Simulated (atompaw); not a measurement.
## Run report: Sn, pseudopotential generation

System: tin (Sn, Z = 50), core [Kr] 4d10, reference valence 5s2 5p2, valence charge 4.
Method: PAW (atompaw) potential, PBEsol, scalar-relativistic, made with atompaw 4.2.0.5.

### What the run reported

```tsv
quantity	value
outcome	ended with an error
hardware	1 CPU thread, shared host
wall time	4 s
```

### What went wrong

The generator stopped with the message “atompaw: The overlap operator has at least one negative eigenvalue!”. In words: the overlap operator built from these waves and projectors is not positive definite.

### Input
```
Sn 50
GGA-PBESOL scalarrelativistic loggrid 1500 logderivrange -3 5 201
5 5 4 0 0 0
5 1 2
0 0 0
c
c
c
c
v
c
c
c
v
c
c
1
2.75 2.45 1.80 2.30
y
-0.1
n
y
0.25
n
custom rrkj gramschmidtortho sinc
2 0 vpsmatchnc
2.00
2.75
2.75
2.75
```

The lines that ask for output files, and the closing END, are left off the end of the input.

Command:
```bash
atompaw < Sn.input > Sn.log
```

### The program's output
```
 Completed calculations for Sn (AE)

 Exchange-correlation type: GGA, Perdew-Burke-Ernzerhof modified (PBEsol)

 Radial integration grid is logarithmic
 r0 =   1.7396511E-04 h =   8.6982553E-03   n =      1500 rmax =   8.0000000E+01

 Scalar relativistic calculation

 AEatom converged in  31 iterations
   nz     =  50.00
   delta  =       2.104023676525E-16

 All Electron Orbital energies:
  n  l      occupancy      energy
  1  0      2.0000000E+00 -2.1313870E+03
  2  0      2.0000000E+00 -3.2178121E+02
  3  0      2.0000000E+00 -6.2076577E+01
  4  0      2.0000000E+00 -9.8300345E+00
  5  0      2.0000000E+00 -7.7875014E-01
  2  1      6.0000000E+00 -2.8891228E+02
  3  1      6.0000000E+00 -5.1337365E+01
  4  1      6.0000000E+00 -6.5828299E+00
  5  1      2.0000000E+00 -2.7259427E-01
  3  2      1.0000000E+01 -3.4793373E+01
  4  2      1.0000000E+01 -1.8956926E+00

 Total energy
   Total                    :   -12348.90558758951192

 ---
 Completed calculations for Sn (SC)

 Exchange-correlation type: GGA, Perdew-Burke-Ernzerhof modified (PBEsol)

 Radial integration grid is logarithmic
 r0 =   1.7396511E-04 h =   8.6982553E-03   n =      1500 rmax =   8.0000000E+01

 Scalar relativistic calculation

 SCatom converged in   1 iterations
   nz     =  50.00
   delta  =       5.426150630479E-17

 Valence Electron Orbital energies:
  n  l      occupancy      energy
   5  0      2.0000000E+00 -7.7875014E-01
   5  1      2.0000000E+00 -2.7259427E-01

 Total energy
   Total                    :   -12348.90558759027772
   Valence                  :     -328.03509933152270

 PAW parameters:
       lmax =            1
         rc =    2.7614089189446438
        irc =         1113
   rc_shape =    2.4661449116328198
    rc_vloc =    1.8030740945321695
    rc_core =    2.3003586401117952
   Vloc: VPS match (norm-conservation) with l= 2;e=   0.0000E+00
   Projector type: RRKJ pseudization + Gram-Schmidt ortho.
   Sinc^2 compensation charge shape zeroed at   2.4661E+00

 Number of basis functions     4
 No.   n  nodes  l      Energy         Cp coeff         Occ
  1    5    4    0   -0.7787501E+00  0.1000000E+01  0.2000000E+01
  2  999    5    0   -0.1000000E+00  0.4471916E-01  0.0000000E+00
  3    5    3    1   -0.2725943E+00  0.1000000E+01  0.2000000E+01
  4  999    4    1    0.2500000E+00  0.2301751E-03  0.0000000E+00

 Eigenvalues of overlap operator (in the basis of projectors):
    1       -4.59809031E+01
    2       -1.34614253E+00
    3        6.02697597E-01
    4        4.10273292E+00

The overlap operator has at least one negative eigenvalue!
It might be not positive definite...
Program is stopping.
This probably means that your projectors are too similar
or that your PAW basis is incomplete.
Advice: try to change your input parameters (f.i. : reference energies).
```

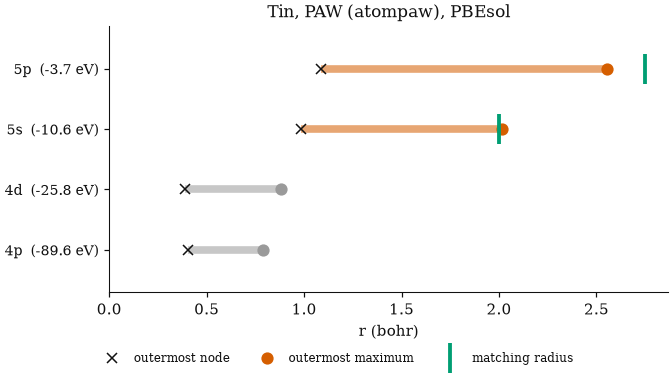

*Outer shells of the all-electron reference atom: each bar runs from the outermost node (or the nucleus) to the outermost maximum of u(r); the tick is the radius chosen for the pseudo-wave. Shells without a tick have no pseudo-wave of their own. Levels, nodes and maxima are from ld1.x, scalar-relativistic.*

- Radii against the shells: 5s: 2.00 bohr, between node and maximum; 5p: 2.75 bohr, outside the maximum.
